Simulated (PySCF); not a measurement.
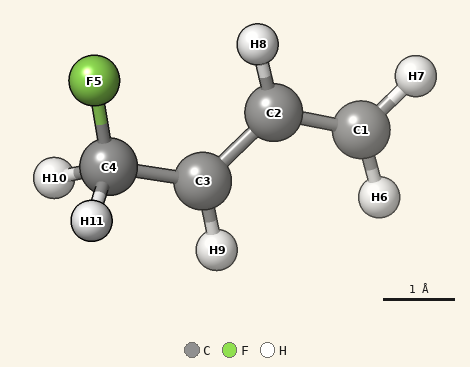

*The input geometry (ball-and-stick view, seen at a tilt; atoms are numbered from 1 in the order of the input).*

Bond lengths as drawn: C–C 1.36 to 1.44 Å, C–F 1.35 Å and C–H 1.08 to 1.11 Å.

**Spin–spin coupling calculation of C₄H₆F (charge +1)**

- system: C₄H₆F, charge +1, SMILES C=C[CH+]CF
- method: PBE0/6-311+G(2d,p) indirect spin-spin coupling, non-relativistic, IEF-PCM dimethylsulfoxide (PySCF 2.14.0)

The geometry comes from this level: GFN2-xTB. It belongs to a series of runs on one base structure; here: solvent dimethylsulfoxide; PBE0/6-311+G(2d,p); aux def2-qzvpp-jkfit. Figures and captions count atoms from 1; the log counts them from 0 in places.

Input file
```
{"job": {"kind": "j", "xc": "PBE0", "basis": "6-311+G(2d,p)", "solvent": "dimethylsulfoxide", "scf": {"aux": "def2-qzvpp-jkfit"}}, "charge": 1, "multiplicity": 1}
C      2.035830     0.121342    -0.188385
C      0.718347    -0.015488    -0.510057
C     -0.279226     0.048353     0.463799
C     -1.687823    -0.096836     0.182297
F     -1.979806    -0.294169    -1.117663
H      2.360352     0.293817     0.829418
H      2.805232     0.060657    -0.945718
H      0.419435    -0.182901    -1.539671
H     -0.009009     0.213383     1.502726
H     -2.123045    -0.936079     0.764163
H     -2.254863     0.790592     0.533127
```

The first line tells a small driver script what to run in PySCF; the rest is the geometry in Å.

Launch command:
```bash
OMP_NUM_THREADS=1 python <driver script> task.json out
```

Log
```
final grid: 88672 points
cycle   1  E = -255.3742366030  dE =  7.261e-01  |g| = 4.580e-01  |ddm| = 2.837e+00
cycle   2  E = -255.3342794761  dE =  3.996e-02  |g| = 6.878e-01  |ddm| = 8.943e-01
cycle   3  E = -255.4113338578  dE = -7.705e-02  |g| = 5.619e-02  |ddm| = 4.381e-01
cycle   4  E = -255.4116286341  dE = -2.948e-04  |g| = 4.062e-02  |ddm| = 6.256e-02
cycle   5  E = -255.4120545308  dE = -4.259e-04  |g| = 8.036e-03  |ddm| = 3.034e-02
cycle   6  E = -255.4120688777  dE = -1.435e-05  |g| = 1.729e-03  |ddm| = 6.882e-03
cycle   7  E = -255.4120695383  dE = -6.606e-07  |g| = 4.162e-04  |ddm| = 1.538e-03
cycle   8  E = -255.4120695742  dE = -3.587e-08  |g| = 1.594e-04  |ddm| = 4.238e-04
cycle   9  E = -255.4120695808  dE = -6.648e-09  |g| = 1.536e-05  |ddm| = 1.885e-04
cycle  10  E = -255.4120695809  dE = -7.645e-11  |g| = 3.110e-06  |ddm| = 1.987e-05
converged SCF energy = -255.4120695809

Indirect spin-spin couplings (Hz)
  i      j    bonds     total        FC       PSO       DSO        SD
  0 C    1 C    1     56.049    63.996    -8.081     0.134         -
  0 C    2 C    2      5.649     3.352     2.349    -0.051         -
  0 C    3 C    3      3.630     2.929     0.778    -0.077         -
  0 C    4 F    4      1.215     0.295     0.373    -0.245     0.792
  0 C    5 H    1    154.445   155.682    -1.618     0.381         -
  0 C    6 H    1    156.632   157.859    -1.571     0.343         -
  0 C    7 H    2     -0.265     1.348    -1.092    -0.521         -
  0 C    8 H    3      4.285     4.142     0.207    -0.064         -
  0 C    9 H    4      5.073     5.155     0.220    -0.302         -
  0 C   10 H    4      5.055     5.136     0.223    -0.304         -
  1 C    2 C    1     50.617    57.197    -6.778     0.198         -
  1 C    3 C    2     -0.624    -0.262    -0.348    -0.013         -
  1 C    4 F    3     12.145    15.017    -2.581     0.058    -0.349
  1 C    5 H    2     -2.601    -1.114    -0.986    -0.502         -
  1 C    6 H    2      0.407     1.851    -0.964    -0.480         -
  1 C    7 H    1    157.616   156.780    -0.025     0.862         -
  1 C    8 H    2     -1.101     0.134    -0.852    -0.383         -
  1 C    9 H    3     -1.219    -1.100     0.231    -0.350         -
  1 C   10 H    3     -1.204    -1.083     0.233    -0.354         -
  2 C    3 C    1     40.170    45.043    -5.103     0.230         -
  2 C    4 F    2     -7.296    10.673   -16.838    -0.153    -0.978
  2 C    5 H    3      5.481     5.252     0.236    -0.007         -
  2 C    6 H    3      9.606     9.678     0.439    -0.512         -
  2 C    7 H    2      0.612     1.992    -1.049    -0.332         -
  2 C    8 H    1    156.177   157.443    -1.951     0.685         -
  2 C    9 H    2     -0.973    -0.591    -0.211    -0.172         -
  2 C   10 H    2     -0.867    -0.477    -0.218    -0.172         -
  3 C    4 F    1   -238.945  -273.294    17.293     0.718    16.339
  3 C    5 H    4      1.068     0.970     0.322    -0.224         -
  3 C    6 H    4      2.072     2.031     0.351    -0.310         -
  3 C    7 H    3      3.412     3.595    -0.143    -0.041         -
  3 C    8 H    2      8.642     9.370    -0.526    -0.202         -
  3 C    9 H    1    137.702   136.851    -0.171     1.022         -
  3 C   10 H    1    137.929   137.080    -0.171     1.021         -
  4 F    5 H    5      0.913     1.069     0.856    -1.037     0.025
  4 F    6 H    5     -0.282     0.163     0.520    -0.754    -0.212
  4 F    7 H    4      0.730     1.164    -1.491     1.228    -0.170
  4 F    8 H    3     18.049    22.110    -1.965    -2.233     0.138
  4 F    9 H    2     44.113    39.312     9.471    -1.400    -3.270
  4 F   10 H    2     44.306    39.489     9.485    -1.405    -3.264
  5 H    6 H    2     -3.376    -2.871     3.245    -3.751         -
  5 H    7 H    3     13.925    14.743     2.378    -3.196         -
  5 H    8 H    4      1.392     1.190    -1.057     1.260         -
  5 H    9 H    5     -5.660    -5.556     0.709    -0.814         -
  5 H   10 H    5     -5.655    -5.551     0.708    -0.812         -
  6 H    7 H    3      8.599     8.824     0.410    -0.635         -
  6 H    8 H    4      1.041     1.325     1.499    -1.783         -
  6 H    9 H    5     -5.719    -5.540     1.023    -1.203         -
  6 H   10 H    5     -5.735    -5.554     1.031    -1.212         -
  7 H    8 H    3     10.740    11.501     2.334    -3.095         -
  8 H    9 H    3      1.227     1.264     0.564    -0.601         -
  8 H   10 H    3      1.272     1.307     0.551    -0.586         -
  9 H   10 H    2    -45.696   -45.481     1.527    -1.743         -
```

Results in brief

```tsv
quantity	value
outcome	converged
total energy	−255.412070 hartree
HOMO	−10.08 eV
LUMO	−4.77 eV
hardware	1 CPU thread, shared host
wall time	9.5 s
peak memory	0.75 GiB
```

Remarks

Settings chosen away from the usual ones: solvent dimethylsulfoxide; PBE0/6-311+G(2d,p); aux def2-qzvpp-jkfit.

Hardware used: one thread of AMD EPYC 9R14. The machine was shared with other jobs.
